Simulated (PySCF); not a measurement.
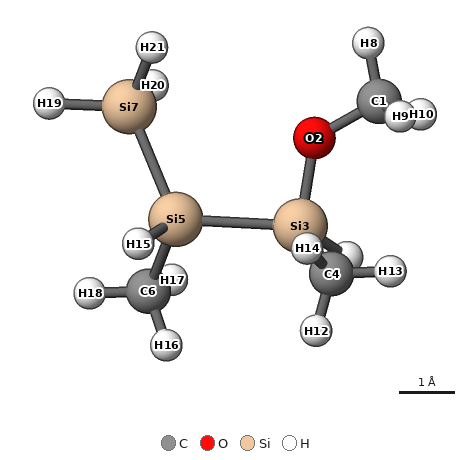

The input geometry (ball-and-stick view, seen at a tilt; atoms are numbered from 1 in the order of the input).

**Run report: C3H14OSi3, NMR shielding calculation**

- system: C3H14OSi3
- method: GIAO PBE0/pcSseg-1 NMR shielding, non-relativistic, gas phase (PySCF 2.14.0)

The geometry comes from this level: GFN2-xTB. Figures and captions count atoms from 1; the log counts them from 0 in places.

### Input file
```
{"job": {"xc": "PBE0", "basis": "pcSseg-1", "kind": "nmr", "pop": true}, "charge": 0, "multiplicity": 1}
C      2.729654     1.194690    -0.380034
O      1.401146     0.800929    -0.232995
Si     0.742610    -0.671047    -0.505404
C      1.658461    -2.033949     0.473125
Si    -1.380233    -0.149414     0.237292
C     -2.650790    -0.966123    -0.932584
Si    -1.878420     2.113005     0.457222
H      2.806152     2.245655    -0.099048
H      3.384738     0.602858     0.263641
H      3.057620     1.075467    -1.415469
H      0.954762    -1.036506    -1.924539
H      1.150054    -2.990124     0.395722
H      2.678142    -2.180551     0.121782
H      1.711308    -1.780097     1.529609
H     -1.622375    -0.826248     1.538409
H     -2.488399    -2.037116    -1.013245
H     -2.594479    -0.551652    -1.935239
H     -3.664835    -0.817333    -0.574904
H     -3.180892     2.384055     1.082638
H     -1.925955     2.804766    -0.837503
H     -0.897185     2.835677     1.270524
```

The first line tells a small driver script what to run in PySCF; the rest is the geometry in Å.

Hardware: 1 CPU thread, shared host.

Launched with:
```bash
OMP_NUM_THREADS=1 python <driver script> task.json out
```

### What the program printed
```
coarse grid: 17896 points
cycle   1  E = -1065.6632885511  dE =  2.690e-01  |g| = 7.474e-01  |ddm| = 3.912e+00
cycle   2  E = -1065.5323269415  dE =  1.310e-01  |g| = 1.114e+00  |ddm| = 1.853e+00
cycle   3  E = -1065.7733205648  dE = -2.410e-01  |g| = 1.302e-01  |ddm| = 1.316e+00
cycle   4  E = -1065.7763676122  dE = -3.047e-03  |g| = 4.279e-02  |ddm| = 1.364e-01
cycle   5  E = -1065.7768245003  dE = -4.569e-04  |g| = 5.824e-03  |ddm| = 4.383e-02
cycle   6  E = -1065.7768325515  dE = -8.051e-06  |g| = 1.314e-03  |ddm| = 8.113e-03
final grid: 155824 points
cycle   7  E = -1065.8262472697  dE = -2.182e-05  |g| = 1.111e-02  |ddm| = 2.283e-02
cycle   8  E = -1065.8262228600  dE =  2.441e-05  |g| = 1.578e-02  |ddm| = 1.923e-02
cycle   9  E = -1065.8262721284  dE = -4.927e-05  |g| = 1.534e-03  |ddm| = 1.283e-02
cycle  10  E = -1065.8262726161  dE = -4.877e-07  |g| = 1.817e-04  |ddm| = 1.617e-03
cycle  11  E = -1065.8262726226  dE = -6.493e-09  |g| = 6.141e-05  |ddm| = 2.348e-04
cycle  12  E = -1065.8262726235  dE = -9.650e-10  |g| = 1.680e-05  |ddm| = 8.583e-05
```

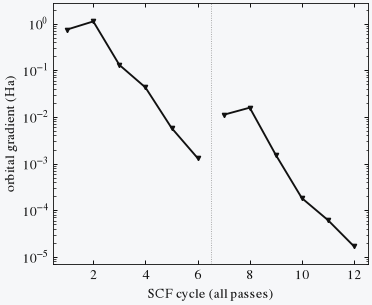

Convergence of the self-consistent field: orbital gradient against the SCF cycle. The dotted line marks the change from a coarse to the final integration grid. The first 6 cycles use a coarse grid, the final grid takes over at cycle 7, and the field converges after 12 cycles in all.

```
converged SCF energy = -1065.8262726235

GIAO shielding tensors (ppm)
atom      isotropic    diamagn.    paramagn.     s11        s22        s33       span
  0 C      132.677     240.991    -108.313    104.182    108.234    185.616     81.433
  1 O      327.506     403.911     -76.404    273.013    339.953    369.552     96.539
  2 Si     343.773     882.665    -538.892    287.464    327.483    416.373    128.909
  3 C      186.779     255.862     -69.083    178.431    186.815    195.093     16.662
  4 Si     429.308     883.581    -454.273    395.738    432.472    459.714     63.976
  5 C      195.677     252.343     -56.666    190.325    196.235    200.470     10.145
  6 Si     461.338     881.265    -419.928    445.275    455.543    483.194     37.919
  7 H       27.809      28.459      -0.650     22.980     25.847     34.600     11.620
  8 H       28.100      28.889      -0.789     23.301     26.384     34.616     11.316
  9 H       28.259      28.204       0.054     24.409     25.380     34.987     10.577
 10 H       26.244      31.528      -5.284     24.137     24.414     30.182      6.044
 11 H       31.698      31.419       0.279     27.512     29.323     38.259     10.747
 12 H       30.838      30.295       0.543     26.313     28.580     37.621     11.308
 13 H       31.433      32.876      -1.444     27.460     29.228     37.610     10.150
 14 H       27.761      32.314      -4.553     25.091     25.957     32.235      7.145
 15 H       31.621      31.141       0.480     26.195     29.425     39.242     13.048
 16 H       31.692      31.525       0.167     27.224     29.359     38.493     11.269
 17 H       31.539      29.362       2.177     26.319     28.809     39.488     13.169
 18 H       28.226      29.491      -1.265     24.717     25.764     34.197      9.480
 19 H       28.289      30.099      -1.810     25.196     26.177     33.494      8.298
 20 H       28.221      30.299      -2.077     24.202     26.951     33.512      9.310
```

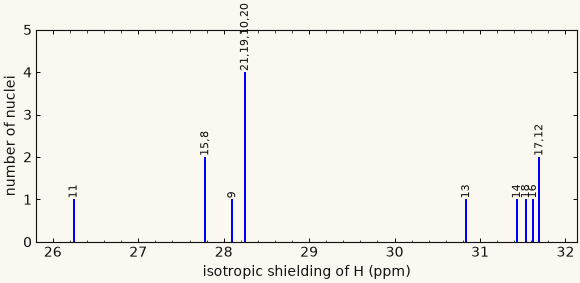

Isotropic shieldings of the hydrogen nuclei in this fixed geometry, labelled by atom number; shielding grows to the right, so chemical shift grows to the left. The least shielded is H11 (26.2 ppm), the most shielded H12 (31.7 ppm).

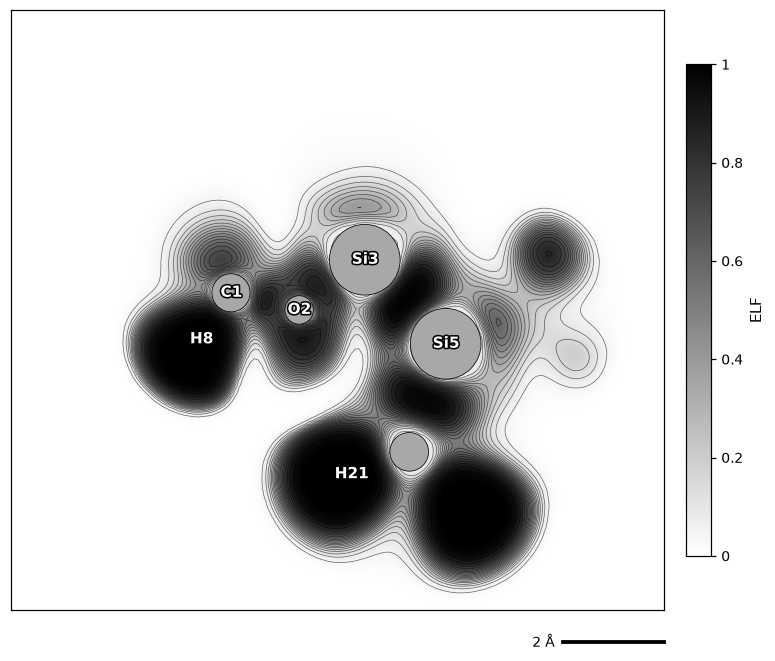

Electron localisation function on the plane of atoms O2, Si3 and Si5. Grey discs, where drawn, cover atomic cores. The section cuts through C, O, Si and H sites. C–O (1.39 Å): the ELF peaks at about 0.90 between the atoms, which marks a polar covalent bond. Si–O (1.64 Å): the ELF peaks at about 0.85 between the atoms, which marks a polar covalent bond. Si–Si (2.31 Å): the ELF peaks at about 1 between the atoms (a covalent bond). C–H (1.09 Å): the ELF climbs to about 1 towards the hydrogen, as it does in any bond to H; a covalent bond by its length.

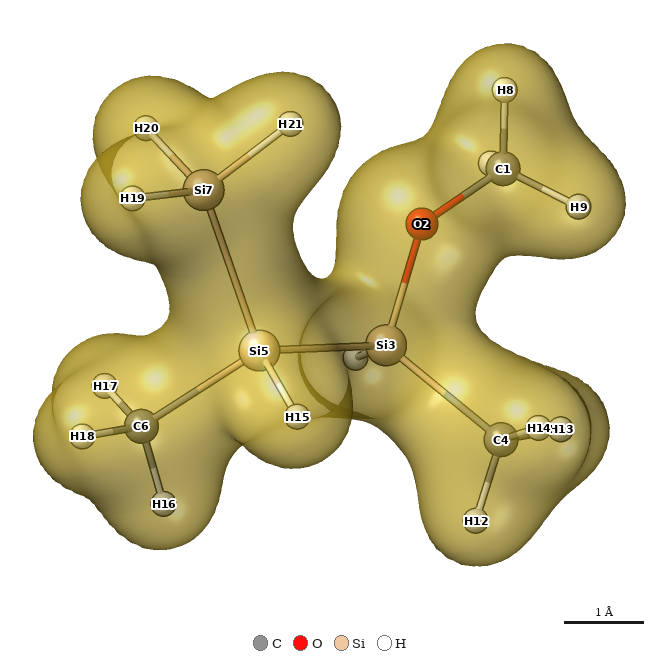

Isosurface of the electron density at 0.2 e/Å³ (yellow), seen at a tilt. At this value the surface is in one piece. On the grid the lowest density along these lines, outside the cores, is 1.8 e/Å³ (C–O, 1.39 Å), 0.97 e/Å³ (Si–O, 1.64 Å), 0.74 e/Å³ (C–Si, 1.91 Å) and 0.67 e/Å³ (Si–Si, 2.31 Å).

### Results in brief

- outcome: converged
- total energy: −1065.826273 hartree
- HOMO: −7.67 eV
- LUMO: −0.41 eV
- dipole moment: 1.74 D
- isotropic shielding, C: 132.7 to 195.7 ppm
- isotropic shielding, O: 327.5 ppm
- isotropic shielding, Si: 343.8 to 461.3 ppm
- isotropic shielding, H: 26.2 to 31.7 ppm
- wall time: 53 s
- peak memory: 0.97 GiB

Hardware used: one thread of Intel Xeon at 2.8 GHz. The machine was shared with other jobs.
